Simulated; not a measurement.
# Work function of Si/Hf(0001)

A slab of Si/Hf(0001) between vacuum on both sides (PBE, 6 × 6 k-points in the plane). The curve is the electrostatic potential energy of an electron, averaged over planes parallel to the surface; zero is the Fermi level.

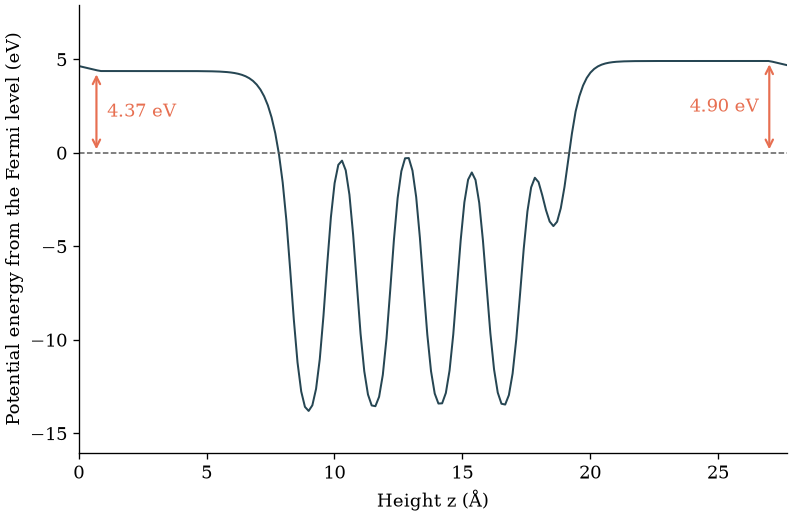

Away from the slab the potential is flat, and its height above the Fermi level is the work function: 4.90 eV on the upper face and 4.37 eV on the lower one. The difference of 0.53 eV is the step that the slab's dipole makes between its two sides. The kink at the cell's edge is the counter-step of the dipole correction. There is one Si atom to 17.7 Å² of surface. Si sits on the upper face alone, in fcc hollows; whether it would rather sit elsewhere isn't told here. The lower face is bare. Near the atoms the curve depends on how their cores are smoothed; only its flat parts count here. With so few layers the work function can still change by about a tenth of an eV as the slab grows.

Unless a measurement is named, the values are calculated.

Cost of the run (relaxation of atoms and DOS, PBE, Hf8Si, 18 atoms, k-mesh 6×6×1, cutoff 420 eV): 35 min of wall time on 4 threads of Arm Neoverse V1, shared host.
